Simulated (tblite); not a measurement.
**Geometry relaxation of C$_{2}$H$_{6}$Cl$_{3}$Si$_{2}$**

- system: C$_{2}$H$_{6}$Cl$_{3}$Si$_{2}$, multiplicity 2
- method: GFN2-xTB geometry optimisation, gas phase (tblite 0.8.0)

It belongs to a series of runs on one base structure; here: H removed from Si.

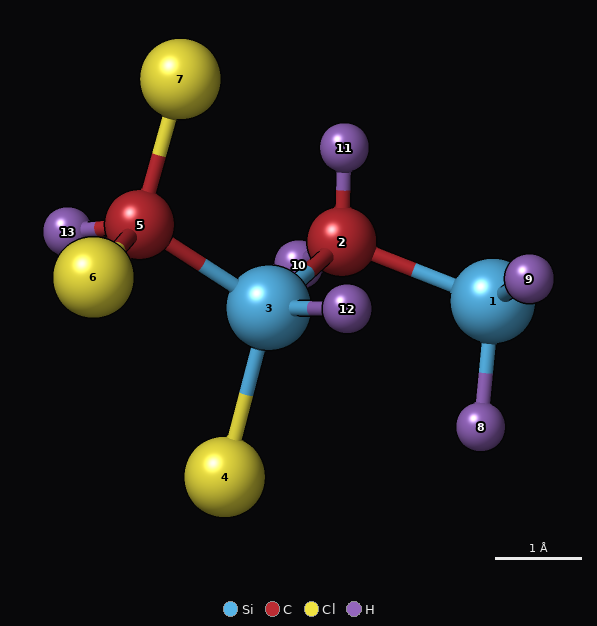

**Figure 1.** The input geometry (ball-and-stick view, seen at a tilt; atoms are numbered from 1 in the order of the input).

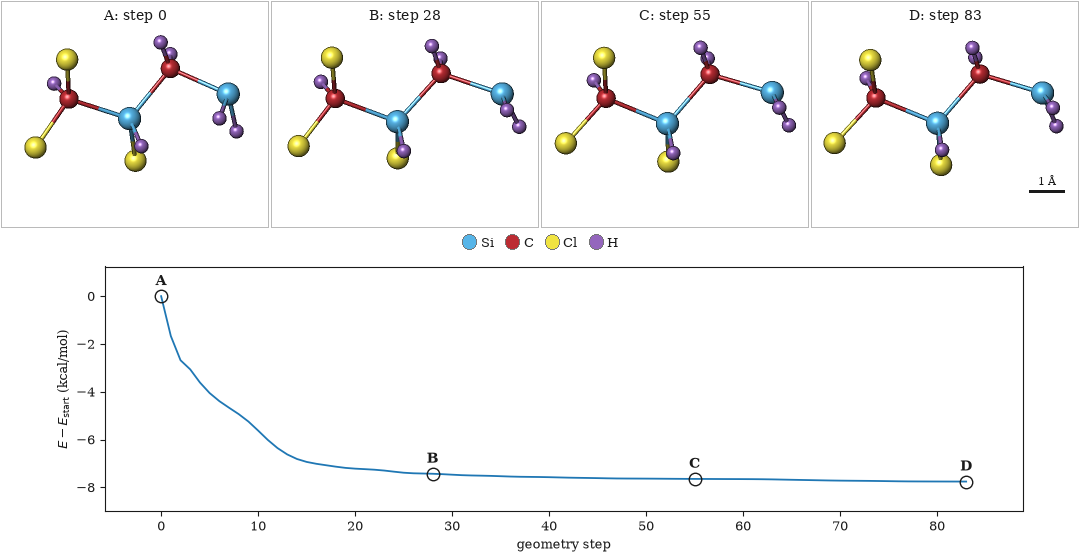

**Figure 2.** Frames of the relaxation (ball-and-stick view, seen at a tilt) above the curves, on which the letters mark them (steps are counted from 0).

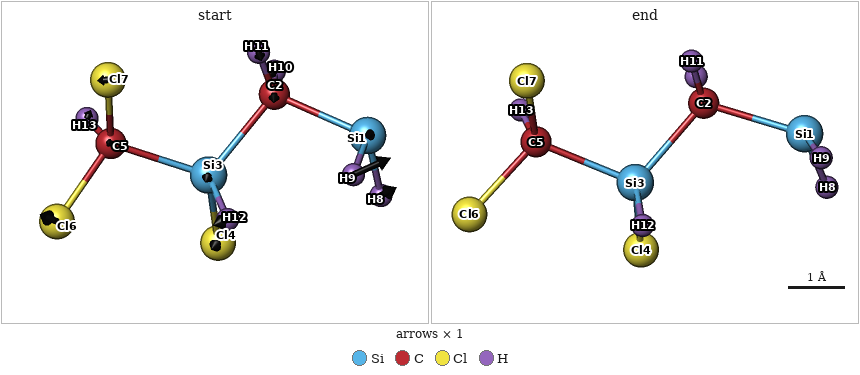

**Figure 3.** Before (left) and after (right) the relaxation, at one scale (ball-and-stick view, seen at a tilt). The black arrows give the displacements, at true length. The largest move after the best rigid fit is that of H9, 0.75 Å. Largest moves by element: H 0.75 Å, Cl 0.49 Å, Si 0.21 Å, C 0.20 Å. Among the contacts that change: Si3–C5 1.861 → 1.932 Å, Si3–Cl4 2.081 → 2.010 Å, Si1–H9 1.485 → 1.458 Å, Si1–H8 1.474 → 1.456 Å. Among the angles that change: Si1–C2–Si3 103.6° → 113.3°, H8–Si1–H9 104.4° → 113.3°, C2–Si1–H9 104.1° → 111.6°. Over 83 geometry steps the energy falls by 7.76 kcal/mol. The largest force component goes from 1.5 to 0.008 eV/Å. (Atoms are counted from 1 in the order of the input.)

These pictures come from the run below.

**Input**
```
{"job": {"kind": "relax", "xc": "GFN2-xTB", "basis": "xTB"}, "charge": 0, "multiplicity": 2}
Si     2.350500     1.063400    -0.089400
C      0.788700     0.473700    -0.980600
Si    -0.176300    -0.424000     0.362400
Cl     0.637100    -2.314700     0.666600
C     -1.983700    -0.553200    -0.061600
Cl    -2.834000    -1.125100     1.371900
Cl    -2.581400     1.070700    -0.446700
H      3.008000    -0.155300     0.416500
H      1.838100     1.740300     1.128700
H      1.022100    -0.188400    -1.818200
H      0.199100     1.349700    -1.302900
H     -0.079600     0.313700     1.623100
H     -2.193100    -1.250400    -0.887700
```

The first line tells a small driver script what to run in tblite; the rest is the geometry in Å.

Command:
```bash
OMP_NUM_THREADS=1 python <driver script> task.json out
```

**What the program printed**
```
step      E/eV     max force
  0    -664.13322    1.743
  1    -664.20557    0.807
  2    -664.24953    0.412
  3    -664.26611    0.438
  4    -664.28989    0.566
  5    -664.30905    0.384
  6    -664.32367    0.477
  7    -664.33566    0.349
  8    -664.34727    0.313
  9    -664.36074    0.307
 10    -664.37713    0.385
 11    -664.39410    0.432
 12    -664.40889    0.301
 13    -664.42040    0.288
 14    -664.42866    0.233
 15    -664.43398    0.185
 16    -664.43740    0.175
 17    -664.44001    0.162
 18    -664.44260    0.156
 19    -664.44481    0.141
 20    -664.44620    0.093
 21    -664.44712    0.084
 22    -664.44814    0.122
 23    -664.44965    0.156
 24    -664.45169    0.151
 25    -664.45359    0.101
 26    -664.45462    0.062
 27    -664.45506    0.055
 28    -664.45550    0.066
 29    -664.45622    0.091
 30    -664.45716    0.105
 31    -664.45804    0.075
 32    -664.45858    0.062
 33    -664.45894    0.062
 34    -664.45935    0.069
 35    -664.45993    0.082
 36    -664.46054    0.068
 37    -664.46095    0.045
 38    -664.46117    0.042
 39    -664.46138    0.044
 40    -664.46171    0.066
 41    -664.46214    0.080
 42    -664.46256    0.061
 43    -664.46286    0.038
 44    -664.46311    0.044
 45    -664.46341    0.072
 46    -664.46376    0.079
 47    -664.46403    0.050
 48    -664.46415    0.025
 49    -664.46422    0.024
 50    -664.46430    0.031
 51    -664.46441    0.039
 52    -664.46454    0.036
 53    -664.46466    0.026
 54    -664.46476    0.024
 55    -664.46484    0.029
 56    -664.46491    0.028
 57    -664.46499    0.027
 58    -664.46507    0.024
 59    -664.46513    0.025
 60    -664.46519    0.029
 61    -664.46528    0.029
 62    -664.46544    0.043
 63    -664.46570    0.054
 64    -664.46605    0.051
 65    -664.46640    0.044
 66    -664.46673    0.046
 67    -664.46705    0.047
 68    -664.46739    0.053
 69    -664.46771    0.049
 70    -664.46795    0.034
 71    -664.46812    0.034
 72    -664.46827    0.030
 73    -664.46843    0.032
 74    -664.46865    0.036
 75    -664.46891    0.045
 76    -664.46917    0.048
 77    -664.46935    0.032
 78    -664.46943    0.020
 79    -664.46949    0.017
 80    -664.46954    0.020
 81    -664.46958    0.018
 82    -664.46962    0.013
 83    -664.46964    0.009
```

**Trajectory as extended XYZ (Å, eV, eV/Å), 8 of the 84 frames kept, from step=0 to step=83**
```
13
Properties=species:S:1:pos:R:3:forces:R:3 step=0 energy=-664.13322
Si    2.3505    1.0634   -0.0894    0.0910  -0.2270   0.6990
C     0.7887    0.4737   -0.9806   -0.3410   0.2540  -0.1440
Si   -0.1763   -0.4240    0.3624    1.4990  -0.6630   0.5940
Cl    0.6371   -2.3147    0.6666   -0.4710   0.7540  -0.1630
C    -1.9837   -0.5532   -0.0616   -0.7400  -0.3530  -0.4250
Cl   -2.8340   -1.1251    1.3719   -0.2450  -0.2450   0.1720
Cl   -2.5814    1.0707   -0.4467   -0.0760  -0.0630  -0.2240
H     3.0080   -0.1553    0.4165    0.2200   0.2180  -0.2140
H     1.8381    1.7403    1.1287    0.3490   0.2290  -0.3060
H     1.0221   -0.1884   -1.8182   -0.1460   0.3410  -0.0020
H     0.1991    1.3497   -1.3029    0.3100  -0.5110  -0.2190
H    -0.0796    0.3137    1.6231   -0.2070  -0.1450   0.0150
H    -2.1931   -1.2504   -0.8877   -0.2430   0.4130   0.2180
13
Properties=species:S:1:pos:R:3:forces:R:3 step=12 energy=-664.40889
Si    2.4081    1.0524   -0.0448   -0.0240   0.0440  -0.1500
C     0.8033    0.4748   -0.9261    0.0470  -0.0300   0.2170
Si   -0.2002   -0.4598    0.3921   -0.1010   0.1170  -0.0400
Cl    0.5250   -2.3172    0.6368   -0.0340  -0.0560  -0.0320
C    -2.0822   -0.5904   -0.0589    0.2970  -0.0440  -0.0190
Cl   -2.9590   -1.2180    1.3599   -0.0310   0.1210  -0.1250
Cl   -2.6414    1.0446   -0.4902   -0.0990  -0.2220   0.0670
H     3.2476   -0.0804    0.3428   -0.0560   0.0960  -0.0120
H     2.1151    1.9741    1.0542    0.0530  -0.0740  -0.0800
H     1.0645   -0.1630   -1.7779   -0.1230   0.1080   0.1880
H     0.2415    1.3299   -1.3134    0.1320  -0.1730   0.0720
H    -0.2058    0.2104    1.6977   -0.0190  -0.0400  -0.1290
H    -2.3209   -1.2568   -0.8899   -0.0420   0.1520   0.0420
13
Properties=species:S:1:pos:R:3:forces:R:3 step=24 energy=-664.45169
Si    2.4602    1.0845   -0.0987    0.0430   0.0090   0.0580
C     0.8198    0.4637   -0.8426   -0.0320   0.0030  -0.0100
Si   -0.2219   -0.4694    0.4303   -0.0300  -0.0880   0.0350
Cl    0.4468   -2.3645    0.5973   -0.0460   0.0760   0.0150
C    -2.0834   -0.5937   -0.0793   -0.1200   0.0010   0.0510
Cl   -3.0043   -1.2328    1.3169    0.0700   0.0430  -0.1270
Cl   -2.7154    1.0133   -0.5041    0.0550  -0.0740   0.0200
H     3.3298   -0.0155    0.2992    0.0080   0.0040  -0.0170
H     2.2463    2.0477    0.9782    0.0050  -0.0120  -0.0480
H     1.0375   -0.1850   -1.6905   -0.0040  -0.0160  -0.0340
H     0.2603    1.3097   -1.2345   -0.0360   0.0410  -0.0140
H    -0.2624    0.1901    1.7294    0.0200  -0.0110   0.0490
H    -2.3177   -1.2477   -0.9192    0.0670   0.0230   0.0220
13
Properties=species:S:1:pos:R:3:forces:R:3 step=36 energy=-664.46054
Si    2.4689    1.0794   -0.1283    0.0140   0.0270   0.0150
C     0.8004    0.4680   -0.8168   -0.0060  -0.0280   0.0210
Si   -0.2217   -0.4636    0.4762   -0.0390  -0.0480   0.0260
Cl    0.3953   -2.3755    0.6301    0.0200   0.0480   0.0110
C    -2.0680   -0.5847   -0.0860    0.0290  -0.0460   0.0410
Cl   -3.0344   -1.2578    1.2518   -0.0060  -0.0010  -0.0030
Cl   -2.7033    1.0099   -0.5216    0.0000   0.0410  -0.0160
H     3.3524   -0.0092    0.2666   -0.0060  -0.0120  -0.0080
H     2.2774    2.0725    0.9230    0.0160  -0.0020  -0.0130
H     0.9840   -0.1855   -1.6698    0.0040  -0.0050  -0.0300
H     0.2367    1.3190   -1.1948   -0.0200   0.0130   0.0100
H    -0.2524    0.1645    1.7928   -0.0010   0.0000  -0.0210
H    -2.2396   -1.2365   -0.9411   -0.0060   0.0130  -0.0340
13
Properties=species:S:1:pos:R:3:forces:R:3 step=47 energy=-664.46403
Si    2.4676    1.0759   -0.1459    0.0100   0.0020  -0.0140
C     0.7841    0.4641   -0.7967   -0.0100  -0.0020   0.0110
Si   -0.2239   -0.4777    0.5016   -0.0150   0.0140   0.0000
Cl    0.4270   -2.3720    0.6833   -0.0020   0.0050  -0.0010
C    -2.0612   -0.5909   -0.0953    0.0210  -0.0380   0.0240
Cl   -3.0732   -1.2751    1.2015    0.0150  -0.0110  -0.0030
Cl   -2.6712    1.0187   -0.5204   -0.0010   0.0380  -0.0040
H     3.3476   -0.0191    0.2370    0.0050  -0.0100   0.0050
H     2.3181    2.0918    0.8884    0.0010  -0.0040   0.0040
H     0.9507   -0.1760   -1.6647   -0.0130   0.0080   0.0050
H     0.2083    1.3195   -1.1480    0.0070   0.0000  -0.0090
H    -0.2608    0.1615    1.8123   -0.0240   0.0020  -0.0170
H    -2.2176   -1.2201   -0.9709    0.0060  -0.0040  -0.0010
13
Properties=species:S:1:pos:R:3:forces:R:3 step=59 energy=-664.46513
Si    2.4727    1.0679   -0.1569    0.0060  -0.0060  -0.0050
C     0.7785    0.4677   -0.7906    0.0030   0.0030   0.0060
Si   -0.2265   -0.4719    0.5110   -0.0020  -0.0050  -0.0030
Cl    0.4375   -2.3607    0.7011    0.0050   0.0060   0.0090
C    -2.0553   -0.5996   -0.0982   -0.0180   0.0150  -0.0100
Cl   -3.0728   -1.2971    1.1849    0.0050  -0.0060  -0.0060
Cl   -2.6567    1.0207   -0.5085   -0.0200  -0.0050   0.0060
H     3.3478   -0.0300    0.2290    0.0030  -0.0120   0.0000
H     2.3374    2.0885    0.8746   -0.0010   0.0030   0.0050
H     0.9300   -0.1729   -1.6612   -0.0040   0.0130   0.0040
H     0.2066    1.3286   -1.1352    0.0050  -0.0050  -0.0060
H    -0.2960    0.1752    1.8156    0.0100   0.0060  -0.0020
H    -2.2077   -1.2159   -0.9832    0.0080  -0.0060   0.0030
13
Properties=species:S:1:pos:R:3:forces:R:3 step=71 energy=-664.46812
Si    2.5022    1.0141   -0.1793   -0.0030   0.0120  -0.0050
C     0.7711    0.4913   -0.7795   -0.0140  -0.0090   0.0070
Si   -0.2418   -0.4244    0.5318   -0.0230  -0.0140   0.0210
Cl    0.4779   -2.2831    0.8023   -0.0150   0.0030  -0.0070
C    -2.0545   -0.6106   -0.1139    0.0170   0.0050  -0.0110
Cl   -3.0565   -1.4158    1.1159   -0.0040  -0.0080   0.0010
Cl   -2.7297    0.9959   -0.4617    0.0100  -0.0090   0.0060
H     3.3414   -0.1137    0.2006   -0.0120   0.0030   0.0030
H     2.4063    2.0529    0.8386    0.0250  -0.0050   0.0150
H     0.8721   -0.1464   -1.6592    0.0060   0.0110  -0.0140
H     0.2269    1.3784   -1.1007    0.0000   0.0020  -0.0150
H    -0.3600    0.2526    1.8171    0.0170   0.0240  -0.0010
H    -2.1597   -1.1906   -1.0297   -0.0030  -0.0150  -0.0010
13
Properties=species:S:1:pos:R:3:forces:R:3 step=83 energy=-664.46964
Si    2.5090    0.9926   -0.1864   -0.0010   0.0010   0.0000
C     0.7635    0.5068   -0.7792   -0.0050   0.0020   0.0040
Si   -0.2502   -0.3967    0.5407    0.0020  -0.0010   0.0010
Cl    0.4822   -2.2429    0.8492    0.0000  -0.0080   0.0040
C    -2.0516   -0.6234   -0.1195    0.0020   0.0010   0.0020
Cl   -3.0440   -1.4820    1.0825   -0.0010  -0.0020   0.0070
Cl   -2.7629    0.9729   -0.4359   -0.0020   0.0030  -0.0070
H     3.3181   -0.1586    0.1888   -0.0030  -0.0030  -0.0080
H     2.4597    2.0236    0.8433    0.0000  -0.0010   0.0000
H     0.8481   -0.1271   -1.6635    0.0080   0.0030   0.0000
H     0.2316    1.4034   -1.0947    0.0020   0.0060   0.0000
H    -0.3727    0.3189    1.8048   -0.0050   0.0000  -0.0020
H    -2.1352   -1.1869   -1.0479    0.0030  -0.0020  -0.0010
```

**Key numbers**

```tsv
quantity	value
outcome	converged
total energy	−664.4696 eV
hardware	1 CPU thread, shared host
wall time	0.69 s
peak memory	0.18 GiB
```

Hardware used: one thread of Arm Neoverse V2. The machine was shared with other jobs.
